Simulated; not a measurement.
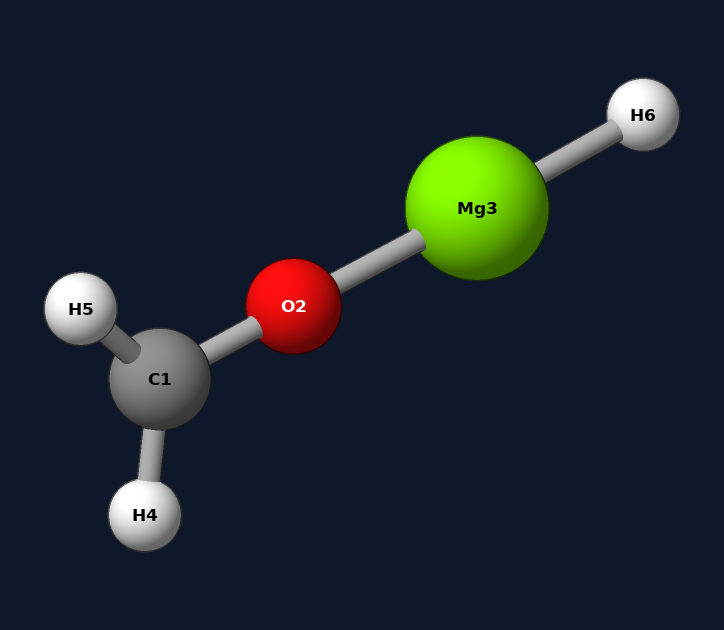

The questions are on Mulliken charges. Charge 0, doublet. The geometry was computed by an optimisation with PBE-D4/def2-SVP. No frequency run is at hand to confirm it as a minimum. Method: UKS PBE-D4/def2-SVP.

List the Mulliken charges.

```
atom  value (e)
  C1       0.02
  O2      −0.51
 Mg3       0.51
  H4       0.02
  H5       0.02
  H6      −0.06
```

Mulliken values depend strongly on the basis set and can even reverse the polarity of a bond.

Cost: the run behind this (6 atoms in its input) took 21 s on 2 threads of Arm Neoverse V1. The host was shared with other jobs. The program was a development build.
